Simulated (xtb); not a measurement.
# Polarizability calculation, with input and output: C2HF3

The run: polarizability calculation of C2HF3. Method and program: PTB (xtb 6.7.1 later snapshot).

The geometry comes from this level: PBE0-D4/def2-TZVP.

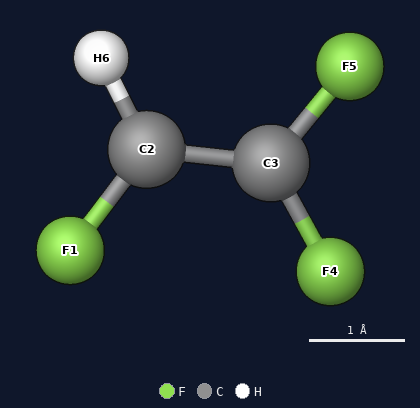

**Figure 1.** The structure (ball-and-stick view, seen on its broad side; atoms are numbered from 1 in the order of the input). Bond lengths as drawn: C–C 1.32 Å, C–F 1.31 to 1.33 Å and C–H 1.08 Å.

The input (geom.xyz)
```
6

F     -0.88600000    -0.77560000     1.31190000
C     -0.35330000     0.18160000     0.55360000
C      0.34270000    -0.12130000    -0.52660000
F      0.57780000    -1.33410000    -0.95530000
F      0.88550000     0.78700000    -1.30310000
H     -0.52460000     1.19840000     0.87340000
```

File xtb.inp
```
$chrg 0
$spin 0
$end
```

Machine: 1 thread of Arm Neoverse N1, 24 GiB of memory available, shared host.

Launch command:
```bash
xtb --ptb --alpha --input xtb.inp -- geom.xyz | tee run.log
```

Output
```
* xtb version 6.7.1
   ID    Z sym.   atoms
    1    9 F      1, 4, 5
    2    6 C      2, 3
    3    1 H      6

           -------------------------------------------------
          |                Calculation Setup                |
           -------------------------------------------------

          program call               : xtb --ptb --alpha --input xtb.inp -- geom.xyz
          coordinate file            : geom.xyz
          omp threads                :                     1

           -------------------------------------------------
          |                      P T B                      |
           -------------------------------------------------

                              @@@ @

          ...................................................
          :                      SETUP                      :
          :.................................................:
          :  # atomic orbitals                  70          :
          :  # shells                           28          :
          :  # electrons                        30          :
          :  # open shells                       0          :
          :  max. iterations                     2          :
          :  Hamiltonian                       PTB          :
          :  PC potential                    false          :
          :  electronic temp.          300.0000000     K    :
          :  -> integral cutoff          0.2500000E+02      :
          :  verbosity level                     2          :
          ...................................................

          --- Calculation progress: ---
              1st iteration...
              2nd iteration...
          --- Two-step SCF done. ---

           -------------------------------------------------
          |                Property Printout                |
           -------------------------------------------------

    * Orbital Energies and Occupations

         #    Occupation            Energy/Eh            Energy/eV
      -------------------------------------------------------------
         1        2.0000           -1.4781362             -40.2221
       ...           ...                  ...                  ...
         3        2.0000           -1.3666595             -37.1887
         4        2.0000           -0.9817446             -26.7146
         5        2.0000           -0.8298275             -22.5808
         6        2.0000           -0.7383951             -20.0928
         7        2.0000           -0.7174933             -19.5240
         8        2.0000           -0.6885193             -18.7356
         9        2.0000           -0.6229009             -16.9500
        10        2.0000           -0.6032338             -16.4148
        11        2.0000           -0.5877296             -15.9929
        12        2.0000           -0.5746012             -15.6357
        13        2.0000           -0.5636313             -15.3372
        14        2.0000           -0.4943504             -13.4520
        15        2.0000           -0.3584047              -9.7527 (HOMO)
        16                          0.1172181               3.1897 (LUMO)
        17                          0.1198658               3.2617
        18                          0.2201251               5.9899
        19                          0.2611691               7.1068
        20                          0.3773924              10.2694
        21                          0.4497064              12.2371
        22                          0.4779623              13.0060
        23                          0.4960282              13.4976
        24                          0.5034577              13.6998
        25                          0.5394099              14.6781
        26                          0.5667607              15.4223
       ...                                ...                  ...
        70                        417.4035825           11358.1296
      -------------------------------------------------------------
                  HL-Gap            0.4756228 Eh           12.9424 eV
             Fermi-level            0.0000000 Eh            0.0000 eV

    * Atomic partial charges (q)     Shell populations (p)
    ------------------------------------------------------------------------------------
      #  sym   q                     1          2          3          4          5
    ------------------------------------------------------------------------------------
      1  F    -0.09704               1.27397    0.45367    3.94395    1.34971    0.07574
      2  C     0.03759               0.55674    0.23868    2.11501    0.66835    0.38363
      3  C     0.10145               0.52629    0.19211    1.97083    0.57879    0.63053
      4  F    -0.04468               1.27540    0.44206    3.93215    1.32074    0.07433
      5  F    -0.06002               1.27779    0.44315    3.94596    1.31958    0.07354
      6  H     0.06271               0.66119    0.13280    0.14330
    ------------------------------------------------------------------------------------
      total:   0.00000

Wiberg/Mayer (AO) data.
largest (>0.10) Wiberg bond orders for each atom

 ---------------------------------------------------------------------------
     #   Z sym  total        # sym  WBO       # sym  WBO       # sym  WBO
 ---------------------------------------------------------------------------
     1   9      1.188 --     2      1.069
     2   6      3.871 --     3      1.688     1      1.069     6      0.980
     3   6      3.941 --     2      1.688     4      1.103     5      1.086
     4   9      1.240 --     3      1.103
     5   9      1.221 --     3      1.086
     6   1      1.030 --     2      0.980
 ---------------------------------------------------------------------------

Topologies differ in total number of bonds
Writing topology from bond orders to xtbtopo.mol

 --------------------------------------
    Molecular dipole moment (a.u.)
    X        Y        Z
 --------------------------------------
   -0.0331   0.4734   0.0782
 --------------------------------------
    Total dipole moment (a.u. / Debye):
    0.4810   1.2225

 --------------------------------------
    Molecular quadrupole tensor: (a.u.)
         X         Y         Z
    X    0.7537
    Y   -3.8610   -0.1830
    Z    3.9568    5.5536   -0.5708

 --------------------------------------
    Numerical polarizability tensor: (a.u.)
         X         Y         Z
    X   20.5319   -0.3694   -6.3212
    Y   -0.3694   23.3916    0.9649
    Z   -6.3212    0.9649   26.1094
 --------------------------------------
    Total isotropic dipole polarizability (a.u. / Å³):
   23.3443   3.4593

------------------------------------------------------------------------
------------------------------------------------------------------------
 total:
 *  cpu-time:     0 d,  0 h,  0 min,  0.033 sec
 * ratio c/w:     0.995 speedup
 SCF:
 *  cpu-time:     0 d,  0 h,  0 min,  0.031 sec
 * ratio c/w:     0.994 speedup
```

Standard error
```
normal termination of xtb
```

Key numbers

- outcome: converged
- electrons treated: 30
- HOMO: −9.75 eV
- LUMO: 3.19 eV
- dipole moment: 1.22 D
- peak memory: 0.077 GiB
